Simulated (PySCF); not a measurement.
## Electronic structure of C₂H₈FN₃Si in real space

```json
{"atom": "N", "x (Å)": "2.4104", "y (Å)": "-0.1387", "z (Å)": "1.3701"}
{"atom": "C", "x (Å)": "1.9354", "y (Å)": "-1.1690", "z (Å)": "0.8421"}
{"atom": "C", "x (Å)": "0.5846", "y (Å)": "-1.3279", "z (Å)": "0.1891"}
{"atom": "N", "x (Å)": "-0.2493", "y (Å)": "-0.1699", "z (Å)": "0.3965"}
{"atom": "Si", "x (Å)": "-1.3291", "y (Å)": "0.4752", "z (Å)": "-0.7633"}
{"atom": "N", "x (Å)": "-1.6884", "y (Å)": "2.0573", "z (Å)": "-0.2193"}
{"atom": "F", "x (Å)": "-0.4988", "y (Å)": "0.3774", "z (Å)": "-2.1502"}
{"atom": "H", "x (Å)": "1.7883", "y (Å)": "0.6704", "z (Å)": "1.3200"}
{"atom": "H", "x (Å)": "2.5544", "y (Å)": "-2.0620", "z (Å)": "0.8476"}
{"atom": "H", "x (Å)": "0.7420", "y (Å)": "-1.4566", "z (Å)": "-0.8851"}
{"atom": "H", "x (Å)": "0.1179", "y (Å)": "-2.2509", "z (Å)": "0.5660"}
{"atom": "H", "x (Å)": "-0.4677", "y (Å)": "-0.0296", "z (Å)": "1.3710"}
{"atom": "H", "x (Å)": "-2.5724", "y (Å)": "-0.2177", "z (Å)": "-1.0566"}
{"atom": "H", "x (Å)": "-2.3885", "y (Å)": "2.5886", "z (Å)": "-0.7063"}
{"atom": "H", "x (Å)": "-0.9432", "y (Å)": "2.6613", "z (Å)": "0.0868"}
```

Geometry: GFN2-xTB.

These are results of PBE0/pcSseg-1, SCF density, gas phase, non-relativistic in PySCF 2.14.0, not measurements.

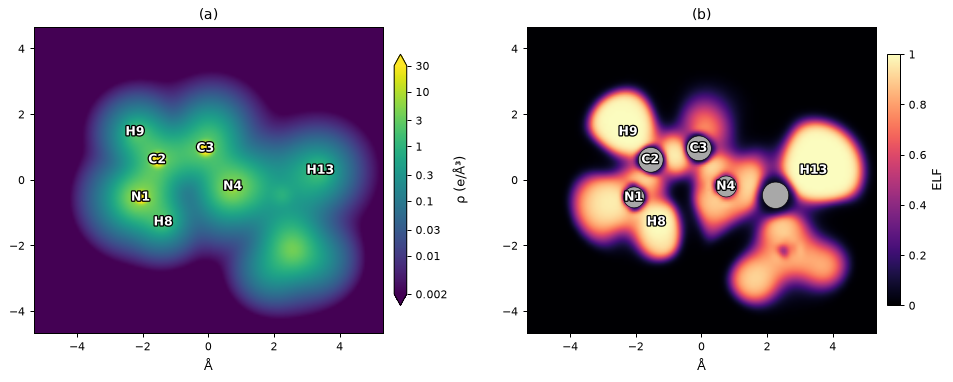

Figure 1. (a) electron density; (b) ELF on the plane of atoms N1, C2 and C3. Grey discs cover the atomic cores in the ELF map.

Question: Read the bonding off the picture.

Answer:
- The section cuts through N, C and H sites.
- C–N (1.25 Å): the density is about 2.9 e/Å³ at the midpoint; the ELF peaks at about 0.90 between the atoms: a short, multiple covalent bond.
- C–C (1.51 Å): ρ is about 1.7 e/Å³ halfway; the ELF peaks at about 0.95 between the atoms: a shared electron pair.
- N–H (1.02 Å): ρ at the midpoint is about 2.8 e/Å³; the ELF climbs to about 1 towards the hydrogen, as it does in any bond to H (an ordinary covalent bond to hydrogen).
- C–N (1.44 Å): the density is about 1.9 e/Å³ at the midpoint; the ELF peaks at about 0.90 between the atoms: a shared electron pair.
- C–H (1.09 Å): ρ at the midpoint is about 2 e/Å³; the ELF climbs to about 1 towards the hydrogen; an ordinary covalent bond to hydrogen.
- The ELF also peaks beside N1 and N4, away from the bonds: lone-pair regions.

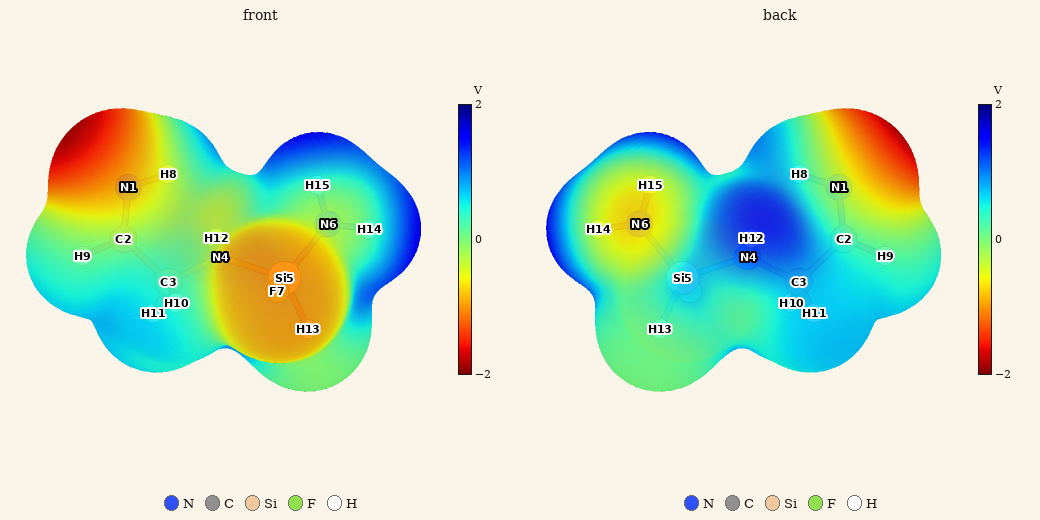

Figure 2. The molecular electrostatic potential painted on the density surface at 0.001 e/bohr³, seen from the front and from behind; the colour scale runs from red (negative) to blue (positive).

Question: Describe the electrostatic potential map.

Answer: The most negative region (about −1.8 V) lies over N1, the most positive (about +1.5 V) over H12, H14 and H15. N1 is a likely acceptor of a hydrogen bond.

Question: How polar is the molecule by this calculation?

Answer: Its dipole moment is 2.65 D.

Time and hardware: the PBE0/pcSseg-1 NMR shielding run behind this (15 atoms in its input) took 51 s of wall time on one thread of Arm Neoverse N1, with a peak memory of 0.73 GiB. The host was shared, so the time is rough.
